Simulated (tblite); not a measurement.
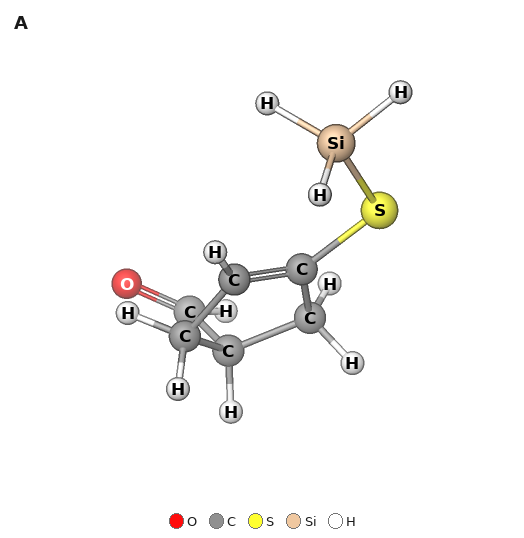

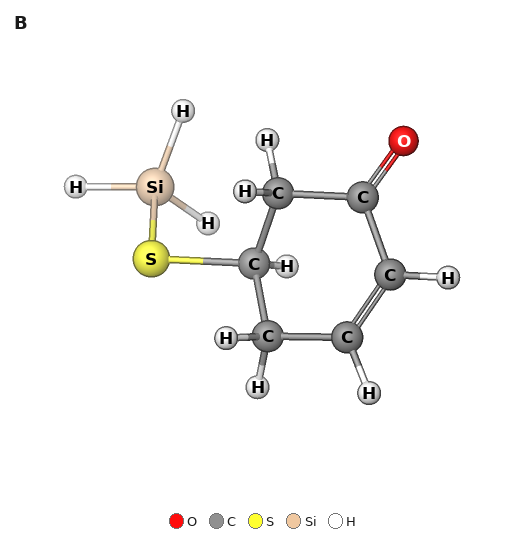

Depth is shown by fading: the farther an atom, the more it takes the colour of the background. Computed geometry: GFN2-xTB optimisation. A GFN2-xTB frequency run at this geometry shows a minimum.

### How are A and B related: the same structure turned, mirror images, conformers, diastereomers or constitutional isomers?

They are constitutional isomers of C6H10OSSi: A is O=C[C@@H]1CC=C(S[SiH3])C1, B is O=C1C=CC[C@@H](S[SiH3])C1

Cost: of two timed runs behind this (GFN2-xTB harmonic vibrations; inputs of 19 atoms), the shorter took 0.87 s of wall time and the longer 0.91 s, on one thread of Arm Neoverse V1. The hosts were shared with other jobs.
